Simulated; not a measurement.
# Molecular dynamics, with input and output: CH8OSSi (part 1 of 4)

CH8OSSi, computed with RKS LDA/def2-SVP.

It belongs to a series of runs on one base structure; here: dynamics from the highest image of the converged band. Figures and captions count atoms from 1; the log counts them from 0 in places.

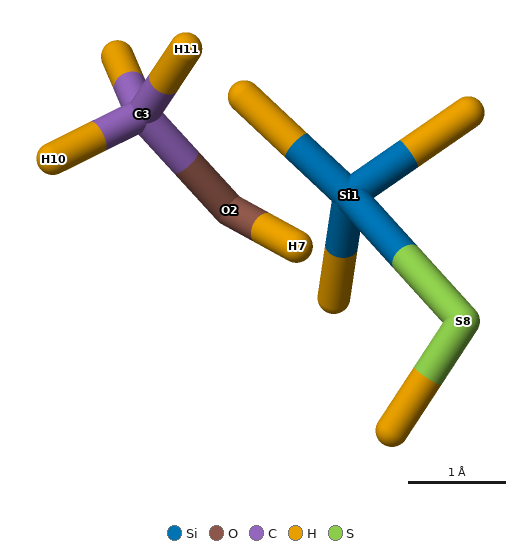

The structure as given in the input (stick view, seen at a tilt; atoms are numbered from 1 in the order of the input). Bond lengths as drawn: C–H 1.11 Å, C–O 1.41 Å, H–O 1.02 Å, H–S 1.37 Å, H–Si 1.51 to 1.54 Å and S–Si 2.34 Å.

### The input
```yaml
crystal:
  periodic: [false, false, false]
  atoms:
    - { symbol: Si, position_ang: [0.014991, 0.932305, 0.996684] }
    - { symbol: O, position_ang: [0.095037, -0.280776, -0.614217] }
    - { symbol: C, position_ang: [-0.958911, -1.086528, -1.079736] }
    - { symbol: H, position_ang: [-1.476466, 0.815605, 0.644052] }
    - { symbol: H, position_ang: [0.305286, 2.387443, 0.73326] }
    - { symbol: H, position_ang: [-0.050975, 0.617661, 2.476865] }
    - { symbol: H, position_ang: [1.007281, -0.696588, -0.4017] }
    - { symbol: S, position_ang: [2.230866, 0.192568, 0.942479] }
    - { symbol: H, position_ang: [-1.900711, -0.58975, -0.750267] }
    - { symbol: H, position_ang: [-0.948671, -1.150874, -2.188957] }
    - { symbol: H, position_ang: [-0.925914, -2.107742, -0.640432] }
    - { symbol: H, position_ang: [2.608089, 0.966678, -0.118031] }
basis:
  gaussian: { orbitals: def2-SVP }
hamiltonian:
  xc: lda
md:
  timestep: 0.5
  n_steps: 200
  ensemble: nve
  temperature: 300.0
  initial_velocities: maxwell_boltzmann
  seed: 8818
```

Machine: 2 threads of AMD EPYC (Zen 5), 16 GiB of memory available, shared host.

Command:
```bash
dft run input.yaml --threads 2 --pin off --max-ram 3072MiB --backend cpu --events-out ev --progress --plain --runs-dir out
```

### Log
```
Engine: dft, x86_64-unknown-linux-gnu
Functional definition: SPW92
  exchange = slater_x
  correlation = pw_c
1166 factors; their error is unknown
mean field evaluation 1: about -21818.0967 eV, gradient 4.8e1 eV
mean field evaluation 2: about -21808.5992 eV, gradient 8.4e1 eV
mean field evaluation 4: about -21823.3226 eV, gradient 5.1e0 eV
mean field evaluation 8: about -21823.3123 eV, gradient 1.7e-1 eV
mean field evaluation 16: about -21823.3124 eV, gradient 3.2e-5 eV
mean field -21823.31235574 eV, -801.9919367009 hartree, gradient 3.2e-5 eV, S^2 0.000000; 0 other end points of the search recorded, 0 dependent functions left out
the calculation of the forces begins
reference -21823.31239011 eV, -801.9919379641 hartree; 26, 26 occupied and 78, 78 virtual orbitals, 1166 factors
md step     0: t =     0.00 fs  T =   300.0 K  F+E_penalty+E_count = -21823.31235574 eV  E_kin = 0.387780 eV  conserved = -21822.92457574 eV  (26 SCF iters)
these checks for a lower state are left out or cut short: starts, cluster_reference, orbital_swaps, neighbouring_geometries, increment
1166 factors; their error is unknown
mean field -21823.30153430 eV, -801.9915390205 hartree, gradient 1.6e-5 eV, S^2 0.000000; 0 other end points of the search recorded, 0 dependent functions left out
the calculation of the forces begins
reference -21823.30156860 eV, -801.9915402811 hartree; 26, 26 occupied and 78, 78 virtual orbitals, 1166 factors
md step     1: t =     0.50 fs  T =   291.8 K  F+E_penalty+E_count = -21823.30153430 eV  E_kin = 0.377136 eV  conserved = -21822.92439870 eV  (30 SCF iters)
[... from here on the SCF iterations and repeated set-up lines of each step are left out, up to the last step ...]
md step     2: t =     1.00 fs  T =   269.5 K  F+E_penalty+E_count = -21823.27235525 eV  E_kin = 0.348329 eV  conserved = -21822.92402576 eV  (30 SCF iters)
md step     3: t =     1.50 fs  T =   237.5 K  F+E_penalty+E_count = -21823.23054466 eV  E_kin = 0.306996 eV  conserved = -21822.92354858 eV  (31 SCF iters)
md step     4: t =     2.00 fs  T =   201.5 K  F+E_penalty+E_count = -21823.18355594 eV  E_kin = 0.260492 eV  conserved = -21822.92306346 eV  (31 SCF iters)
md step     5: t =     2.50 fs  T =   167.4 K  F+E_penalty+E_count = -21823.13902210 eV  E_kin = 0.216363 eV  conserved = -21822.92265874 eV  (31 SCF iters)
md step     6: t =     3.00 fs  T =   140.0 K  F+E_penalty+E_count = -21823.10333751 eV  E_kin = 0.180937 eV  conserved = -21822.92240066 eV  (30 SCF iters)
md step     7: t =     3.50 fs  T =   122.4 K  F+E_penalty+E_count = -21823.08059590 eV  E_kin = 0.158274 eV  conserved = -21822.92232219 eV  (30 SCF iters)
md step     8: t =     4.00 fs  T =   115.8 K  F+E_penalty+E_count = -21823.07205602 eV  E_kin = 0.149636 eV  conserved = -21822.92241961 eV  (30 SCF iters)
md step     9: t =     4.50 fs  T =   118.8 K  F+E_penalty+E_count = -21823.07619493 eV  E_kin = 0.153538 eV  conserved = -21822.92265681 eV  (30 SCF iters)
md step    10: t =     5.00 fs  T =   128.7 K  F+E_penalty+E_count = -21823.08928012 eV  E_kin = 0.166304 eV  conserved = -21822.92297631 eV  (29 SCF iters)
md step    11: t =     5.50 fs  T =   141.6 K  F+E_penalty+E_count = -21823.10629010 eV  E_kin = 0.182978 eV  conserved = -21822.92331178 eV  (30 SCF iters)
md step    12: t =     6.00 fs  T =   153.5 K  F+E_penalty+E_count = -21823.12198347 eV  E_kin = 0.198385 eV  conserved = -21822.92359832 eV  (30 SCF iters)
md step    13: t =     6.50 fs  T =   161.0 K  F+E_penalty+E_count = -21823.13194260 eV  E_kin = 0.208162 eV  conserved = -21822.92378075 eV  (30 SCF iters)
md step    14: t =     7.00 fs  T =   162.2 K  F+E_penalty+E_count = -21823.13345670 eV  E_kin = 0.209637 eV  conserved = -21822.92382014 eV  (30 SCF iters)
md step    15: t =     7.50 fs  T =   156.6 K  F+E_penalty+E_count = -21823.12613019 eV  E_kin = 0.202431 eV  conserved = -21822.92369944 eV  (29 SCF iters)
md step    16: t =     8.00 fs  T =   146.0 K  F+E_penalty+E_count = -21823.11210035 eV  E_kin = 0.188664 eV  conserved = -21822.92343629 eV  (30 SCF iters)
md step    17: t =     8.50 fs  T =   133.5 K  F+E_penalty+E_count = -21823.09570846 eV  E_kin = 0.172620 eV  conserved = -21822.92308887 eV  (27 SCF iters)
md step    18: t =     9.00 fs  T =   123.6 K  F+E_penalty+E_count = -21823.08251886 eV  E_kin = 0.159760 eV  conserved = -21822.92275844 eV  (30 SCF iters)
md step    19: t =     9.50 fs  T =   120.0 K  F+E_penalty+E_count = -21823.07772023 eV  E_kin = 0.155157 eV  conserved = -21822.92256316 eV  (30 SCF iters)
md step    20: t =    10.00 fs  T =   125.1 K  F+E_penalty+E_count = -21823.08431732 eV  E_kin = 0.161730 eV  conserved = -21822.92258752 eV  (30 SCF iters)
md step    21: t =    10.50 fs  T =   138.5 K  F+E_penalty+E_count = -21823.10187836 eV  E_kin = 0.179048 eV  conserved = -21822.92283002 eV  (30 SCF iters)
md step    22: t =    11.00 fs  T =   157.4 K  F+E_penalty+E_count = -21823.12658799 eV  E_kin = 0.203395 eV  conserved = -21822.92319270 eV  (30 SCF iters)
md step    23: t =    11.50 fs  T =   177.3 K  F+E_penalty+E_count = -21823.15273133 eV  E_kin = 0.229200 eV  conserved = -21822.92353093 eV  (30 SCF iters)
md step    24: t =    12.00 fs  T =   194.3 K  F+E_penalty+E_count = -21823.17487955 eV  E_kin = 0.251151 eV  conserved = -21822.92372895 eV  (30 SCF iters)
md step    25: t =    12.50 fs  T =   205.7 K  F+E_penalty+E_count = -21823.18966808 eV  E_kin = 0.265919 eV  conserved = -21822.92374891 eV  (30 SCF iters)
md step    26: t =    13.00 fs  T =   211.0 K  F+E_penalty+E_count = -21823.19642715 eV  E_kin = 0.272796 eV  conserved = -21822.92363072 eV  (30 SCF iters)
md step    27: t =    13.50 fs  T =   211.4 K  F+E_penalty+E_count = -21823.19664941 eV  E_kin = 0.273197 eV  conserved = -21822.92345277 eV  (30 SCF iters)
md step    28: t =    14.00 fs  T =   208.5 K  F+E_penalty+E_count = -21823.19283394 eV  E_kin = 0.269544 eV  conserved = -21822.92329034 eV  (31 SCF iters)
md step    29: t =    14.50 fs  T =   204.4 K  F+E_penalty+E_count = -21823.18734342 eV  E_kin = 0.264155 eV  conserved = -21822.92318802 eV  (30 SCF iters)
md step    30: t =    15.00 fs  T =   200.0 K  F+E_penalty+E_count = -21823.18170049 eV  E_kin = 0.258546 eV  conserved = -21822.92315417 eV  (31 SCF iters)
md step    31: t =    15.50 fs  T =   195.9 K  F+E_penalty+E_count = -21823.17642641 eV  E_kin = 0.253256 eV  conserved = -21822.92317039 eV  (30 SCF iters)
md step    32: t =    16.00 fs  T =   191.9 K  F+E_penalty+E_count = -21823.17129188 eV  E_kin = 0.248083 eV  conserved = -21822.92320867 eV  (30 SCF iters)
md step    33: t =    16.50 fs  T =   187.6 K  F+E_penalty+E_count = -21823.16574918 eV  E_kin = 0.242509 eV  conserved = -21822.92324043 eV  (31 SCF iters)
md step    34: t =    17.00 fs  T =   182.7 K  F+E_penalty+E_count = -21823.15936111 eV  E_kin = 0.236114 eV  conserved = -21822.92324743 eV  (30 SCF iters)
md step    35: t =    17.50 fs  T =   177.1 K  F+E_penalty+E_count = -21823.15208458 eV  E_kin = 0.228859 eV  conserved = -21822.92322552 eV  (28 SCF iters)
md step    36: t =    18.00 fs  T =   171.1 K  F+E_penalty+E_count = -21823.14433348 eV  E_kin = 0.221147 eV  conserved = -21822.92318668 eV  (31 SCF iters)
md step    37: t =    18.50 fs  T =   165.3 K  F+E_penalty+E_count = -21823.13678521 eV  E_kin = 0.213628 eV  conserved = -21822.92315762 eV  (31 SCF iters)
md step    38: t =    19.00 fs  T =   160.0 K  F+E_penalty+E_count = -21823.12997219 eV  E_kin = 0.206802 eV  conserved = -21822.92317006 eV  (30 SCF iters)
md step    39: t =    19.50 fs  T =   155.2 K  F+E_penalty+E_count = -21823.12382749 eV  E_kin = 0.200589 eV  conserved = -21822.92323825 eV  (30 SCF iters)
md step    40: t =    20.00 fs  T =   150.2 K  F+E_penalty+E_count = -21823.11748911 eV  E_kin = 0.194147 eV  conserved = -21822.92334182 eV  (30 SCF iters)
md step    41: t =    20.50 fs  T =   144.1 K  F+E_penalty+E_count = -21823.10962973 eV  E_kin = 0.186208 eV  conserved = -21822.92342203 eV  (30 SCF iters)
md step    42: t =    21.00 fs  T =   136.1 K  F+E_penalty+E_count = -21823.09933520 eV  E_kin = 0.175927 eV  conserved = -21822.92340779 eV  (30 SCF iters)
md step    43: t =    21.50 fs  T =   126.8 K  F+E_penalty+E_count = -21823.08713608 eV  E_kin = 0.163874 eV  conserved = -21822.92326159 eV  (29 SCF iters)
md step    44: t =    22.00 fs  T =   118.0 K  F+E_penalty+E_count = -21823.07550793 eV  E_kin = 0.152489 eV  conserved = -21822.92301921 eV  (30 SCF iters)
md step    45: t =    22.50 fs  T =   112.6 K  F+E_penalty+E_count = -21823.06828288 eV  E_kin = 0.145496 eV  conserved = -21822.92278678 eV  (30 SCF iters)
md step    46: t =    23.00 fs  T =   113.2 K  F+E_penalty+E_count = -21823.06904117 eV  E_kin = 0.146355 eV  conserved = -21822.92268609 eV  (30 SCF iters)
md step    47: t =    23.50 fs  T =   121.1 K  F+E_penalty+E_count = -21823.07929606 eV  E_kin = 0.156517 eV  conserved = -21822.92277905 eV  (29 SCF iters)
md step    48: t =    24.00 fs  T =   135.0 K  F+E_penalty+E_count = -21823.09755046 eV  E_kin = 0.174515 eV  conserved = -21822.92303523 eV  (30 SCF iters)
md step    49: t =    24.50 fs  T =   151.9 K  F+E_penalty+E_count = -21823.11974473 eV  E_kin = 0.196391 eV  conserved = -21822.92335359 eV  (30 SCF iters)
md step    50: t =    25.00 fs  T =   168.0 K  F+E_penalty+E_count = -21823.14074889 eV  E_kin = 0.217122 eV  conserved = -21822.92362700 eV  (30 SCF iters)
md step    51: t =    25.50 fs  T =   179.7 K  F+E_penalty+E_count = -21823.15601102 eV  E_kin = 0.232224 eV  conserved = -21822.92378751 eV  (30 SCF iters)
md step    52: t =    26.00 fs  T =   184.8 K  F+E_penalty+E_count = -21823.16266261 eV  E_kin = 0.238845 eV  conserved = -21822.92381727 eV  (30 SCF iters)
md step    53: t =    26.50 fs  T =   182.7 K  F+E_penalty+E_count = -21823.15987773 eV  E_kin = 0.236145 eV  conserved = -21822.92373314 eV  (31 SCF iters)
md step    54: t =    27.00 fs  T =   174.2 K  F+E_penalty+E_count = -21823.14867657 eV  E_kin = 0.225109 eV  conserved = -21822.92356720 eV  (27 SCF iters)
md step    55: t =    27.50 fs  T =   161.0 K  F+E_penalty+E_count = -21823.13146656 eV  E_kin = 0.208115 eV  conserved = -21822.92335174 eV  (31 SCF iters)
md step    56: t =    28.00 fs  T =   145.8 K  F+E_penalty+E_count = -21823.11154261 eV  E_kin = 0.188428 eV  conserved = -21822.92311419 eV  (30 SCF iters)
md step    57: t =    28.50 fs  T =   131.3 K  F+E_penalty+E_count = -21823.09263392 eV  E_kin = 0.169755 eV  conserved = -21822.92287898 eV  (30 SCF iters)
md step    58: t =    29.00 fs  T =   120.5 K  F+E_penalty+E_count = -21823.07847914 eV  E_kin = 0.155806 eV  conserved = -21822.92267319 eV  (30 SCF iters)
md step    59: t =    29.50 fs  T =   115.9 K  F+E_penalty+E_count = -21823.07235571 eV  E_kin = 0.149825 eV  conserved = -21822.92253118 eV  (30 SCF iters)
md step    60: t =    30.00 fs  T =   119.2 K  F+E_penalty+E_count = -21823.07650930 eV  E_kin = 0.154017 eV  conserved = -21822.92249241 eV  (30 SCF iters)
md step    61: t =    30.50 fs  T =   130.7 K  F+E_penalty+E_count = -21823.09153020 eV  E_kin = 0.168941 eV  conserved = -21822.92258959 eV  (30 SCF iters)
md step    62: t =    31.00 fs  T =   149.3 K  F+E_penalty+E_count = -21823.11586002 eV  E_kin = 0.193029 eV  conserved = -21822.92283111 eV  (31 SCF iters)
md step    63: t =    31.50 fs  T =   172.1 K  F+E_penalty+E_count = -21823.14569257 eV  E_kin = 0.222504 eV  conserved = -21822.92318895 eV  (30 SCF iters)
md step    64: t =    32.00 fs  T =   194.9 K  F+E_penalty+E_count = -21823.17546341 eV  E_kin = 0.251869 eV  conserved = -21822.92359422 eV  (30 SCF iters)
md step    65: t =    32.50 fs  T =   212.7 K  F+E_penalty+E_count = -21823.19895104 eV  E_kin = 0.274999 eV  conserved = -21822.92395195 eV  (29 SCF iters)
md step    66: t =    33.00 fs  T =   221.7 K  F+E_penalty+E_count = -21823.21077595 eV  E_kin = 0.286613 eV  conserved = -21822.92416299 eV  (29 SCF iters)
md step    67: t =    33.50 fs  T =   219.5 K  F+E_penalty+E_count = -21823.20793876 eV  E_kin = 0.283787 eV  conserved = -21822.92415181 eV  (28 SCF iters)
md step    68: t =    34.00 fs  T =   206.6 K  F+E_penalty+E_count = -21823.19095695 eV  E_kin = 0.267061 eV  conserved = -21822.92389613 eV  (30 SCF iters)
md step    69: t =    34.50 fs  T =   186.2 K  F+E_penalty+E_count = -21823.16414508 eV  E_kin = 0.240695 eV  conserved = -21822.92345003 eV  (29 SCF iters)
md step    70: t =    35.00 fs  T =   163.8 K  F+E_penalty+E_count = -21823.13469393 eV  E_kin = 0.211747 eV  conserved = -21822.92294645 eV  (29 SCF iters)
md step    71: t =    35.50 fs  T =   145.4 K  F+E_penalty+E_count = -21823.11055714 eV  E_kin = 0.187994 eV  conserved = -21822.92256265 eV  (30 SCF iters)
md step    72: t =    36.00 fs  T =   135.6 K  F+E_penalty+E_count = -21823.09774599 eV  E_kin = 0.175306 eV  conserved = -21822.92244002 eV  (29 SCF iters)
md step    73: t =    36.50 fs  T =   135.8 K  F+E_penalty+E_count = -21823.09818880 eV  E_kin = 0.175576 eV  conserved = -21822.92261259 eV  (26 SCF iters)
md step    74: t =    37.00 fs  T =   144.1 K  F+E_penalty+E_count = -21823.10921822 eV  E_kin = 0.186228 eV  conserved = -21822.92298991 eV  (30 SCF iters)
md step    75: t =    37.50 fs  T =   155.9 K  F+E_penalty+E_count = -21823.12492796 eV  E_kin = 0.201517 eV  conserved = -21822.92341110 eV  (29 SCF iters)
md step    76: t =    38.00 fs  T =   166.2 K  F+E_penalty+E_count = -21823.13861315 eV  E_kin = 0.214885 eV  conserved = -21822.92372815 eV  (29 SCF iters)
md step    77: t =    38.50 fs  T =   171.1 K  F+E_penalty+E_count = -21823.14507462 eV  E_kin = 0.221215 eV  conserved = -21822.92385963 eV  (30 SCF iters)
md step    78: t =    39.00 fs  T =   168.8 K  F+E_penalty+E_count = -21823.14194836 eV  E_kin = 0.218150 eV  conserved = -21822.92379868 eV  (30 SCF iters)
md step    79: t =    39.50 fs  T =   159.6 K  F+E_penalty+E_count = -21823.12990306 eV  E_kin = 0.206316 eV  conserved = -21822.92358719 eV  (30 SCF iters)
md step    80: t =    40.00 fs  T =   146.0 K  F+E_penalty+E_count = -21823.11202833 eV  E_kin = 0.188736 eV  conserved = -21822.92329215 eV  (30 SCF iters)
md step    81: t =    40.50 fs  T =   131.4 K  F+E_penalty+E_count = -21823.09280137 eV  E_kin = 0.169815 eV  conserved = -21822.92298668 eV  (30 SCF iters)
md step    82: t =    41.00 fs  T =   119.3 K  F+E_penalty+E_count = -21823.07692537 eV  E_kin = 0.154187 eV  conserved = -21822.92273857 eV  (30 SCF iters)
md step    83: t =    41.50 fs  T =   112.7 K  F+E_penalty+E_count = -21823.06823925 eV  E_kin = 0.145639 eV  conserved = -21822.92260018 eV  (30 SCF iters)
md step    84: t =    42.00 fs  T =   113.2 K  F+E_penalty+E_count = -21823.06888883 eV  E_kin = 0.146295 eV  conserved = -21822.92259343 eV  (31 SCF iters)
md step    85: t =    42.50 fs  T =   120.9 K  F+E_penalty+E_count = -21823.07896289 eV  E_kin = 0.156257 eV  conserved = -21822.92270548 eV  (30 SCF iters)
md step    86: t =    43.00 fs  T =   134.5 K  F+E_penalty+E_count = -21823.09668666 eV  E_kin = 0.173792 eV  conserved = -21822.92289436 eV  (30 SCF iters)
md step    87: t =    43.50 fs  T =   151.6 K  F+E_penalty+E_count = -21823.11908296 eV  E_kin = 0.195978 eV  conserved = -21822.92310489 eV  (30 SCF iters)
md step    88: t =    44.00 fs  T =   169.8 K  F+E_penalty+E_count = -21823.14283357 eV  E_kin = 0.219543 eV  conserved = -21822.92329105 eV  (31 SCF iters)
md step    89: t =    44.50 fs  T =   186.9 K  F+E_penalty+E_count = -21823.16500769 eV  E_kin = 0.241577 eV  conserved = -21822.92343089 eV  (30 SCF iters)
md step    90: t =    45.00 fs  T =   201.1 K  F+E_penalty+E_count = -21823.18343083 eV  E_kin = 0.259904 eV  conserved = -21822.92352653 eV  (30 SCF iters)
md step    91: t =    45.50 fs  T =   211.3 K  F+E_penalty+E_count = -21823.19668364 eV  E_kin = 0.273093 eV  conserved = -21822.92359087 eV  (28 SCF iters)
md step    92: t =    46.00 fs  T =   216.9 K  F+E_penalty+E_count = -21823.20393491 eV  E_kin = 0.280310 eV  conserved = -21822.92362540 eV  (31 SCF iters)
md step    93: t =    46.50 fs  T =   217.6 K  F+E_penalty+E_count = -21823.20491839 eV  E_kin = 0.281309 eV  conserved = -21822.92360970 eV  (30 SCF iters)
md step    94: t =    47.00 fs  T =   214.1 K  F+E_penalty+E_count = -21823.20021598 eV  E_kin = 0.276705 eV  conserved = -21822.92351104 eV  (30 SCF iters)
md step    95: t =    47.50 fs  T =   207.6 K  F+E_penalty+E_count = -21823.19167232 eV  E_kin = 0.268351 eV  conserved = -21822.92332101 eV  (30 SCF iters)
md step    96: t =    48.00 fs  T =   200.6 K  F+E_penalty+E_count = -21823.18242821 eV  E_kin = 0.259339 eV  conserved = -21822.92308966 eV  (30 SCF iters)
md step    97: t =    48.50 fs  T =   195.9 K  F+E_penalty+E_count = -21823.17611687 eV  E_kin = 0.253198 eV  conserved = -21822.92291869 eV  (30 SCF iters)
md step    98: t =    49.00 fs  T =   195.3 K  F+E_penalty+E_count = -21823.17534294 eV  E_kin = 0.252438 eV  conserved = -21822.92290480 eV  (29 SCF iters)
md step    99: t =    49.50 fs  T =   199.0 K  F+E_penalty+E_count = -21823.18027010 eV  E_kin = 0.257199 eV  conserved = -21822.92307150 eV  (30 SCF iters)
md step   100: t =    50.00 fs  T =   205.0 K  F+E_penalty+E_count = -21823.18830087 eV  E_kin = 0.264956 eV  conserved = -21822.92334501 eV  (30 SCF iters)
md step   101: t =    50.50 fs  T =   210.1 K  F+E_penalty+E_count = -21823.19517640 eV  E_kin = 0.271577 eV  conserved = -21822.92359942 eV  (30 SCF iters)
md step   102: t =    51.00 fs  T =   211.3 K  F+E_penalty+E_count = -21823.19686278 eV  E_kin = 0.273134 eV  conserved = -21822.92372834 eV  (30 SCF iters)
md step   103: t =    51.50 fs  T =   206.9 K  F+E_penalty+E_count = -21823.19116610 eV  E_kin = 0.267471 eV  conserved = -21822.92369503 eV  (29 SCF iters)
md step   104: t =    52.00 fs  T =   197.1 K  F+E_penalty+E_count = -21823.17833741 eV  E_kin = 0.254804 eV  conserved = -21822.92353338 eV  (30 SCF iters)
md step   105: t =    52.50 fs  T =   183.6 K  F+E_penalty+E_count = -21823.16061517 eV  E_kin = 0.237298 eV  conserved = -21822.92331669 eV  (30 SCF iters)
```

Timing: the LDA/def2-SVP dynamics run behind this (12 atoms in its input) took 84 s of wall time on 2 threads of AMD EPYC 9R45 (Zen 5). The machine was shared, so the time is rough. The program was a development build.
